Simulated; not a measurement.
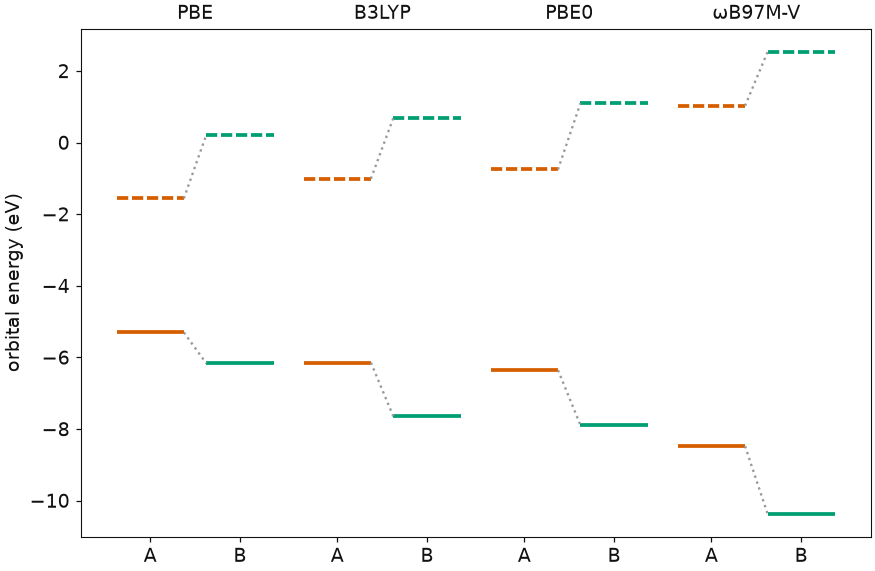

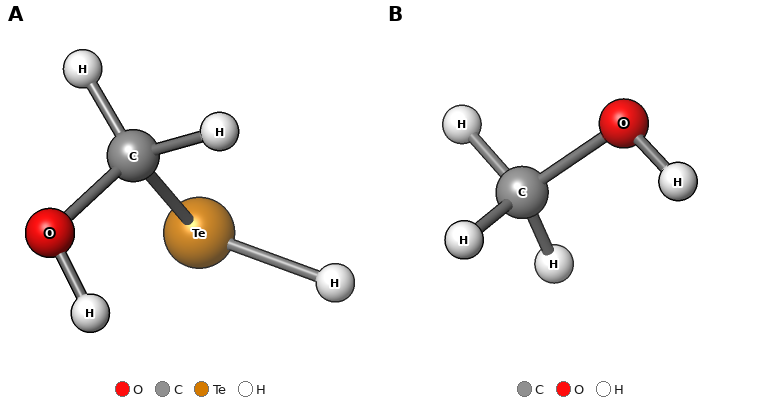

One change: A, CH₄OTe (SMILES OC[TeH]), becomes B, CH₄O (SMILES CO). TeH on C is replaced by H. HOMO (solid) and LUMO (dashed) computed in def2-TZVPP at PBE0-D4/def2-TZVP geometries, both minima by their frequencies, gas phase. Empty levels above zero depend strongly on the basis.

What does the change do to HOMO and LUMO?

Answer. PBE: the HOMO falls by 0.86 eV, the LUMO rises by 1.78 eV, and the separation goes from 3.74 to 6.39 eV. B3LYP: the HOMO falls by 1.50 eV, the LUMO rises by 1.70 eV, and the separation goes from 5.14 to 8.34 eV. PBE0: the HOMO falls by 1.54 eV, the LUMO rises by 1.85 eV, and the separation goes from 5.60 to 8.99 eV. ωB97M-V: the HOMO falls by 1.88 eV, the LUMO rises by 1.50 eV, and the separation goes from 9.51 to 12.89 eV.

Do the functionals agree on the effect?

Answer. They agree on the direction for both levels; the HOMO shift lies between −1.88 and −0.86 eV and the LUMO shift between 1.50 and 1.85 eV, while the separations themselves differ by up to 6.5 eV between functionals.

Caveats: core potentials past krypton; spin-orbit coupling is left out, and with Te it can shift these values.
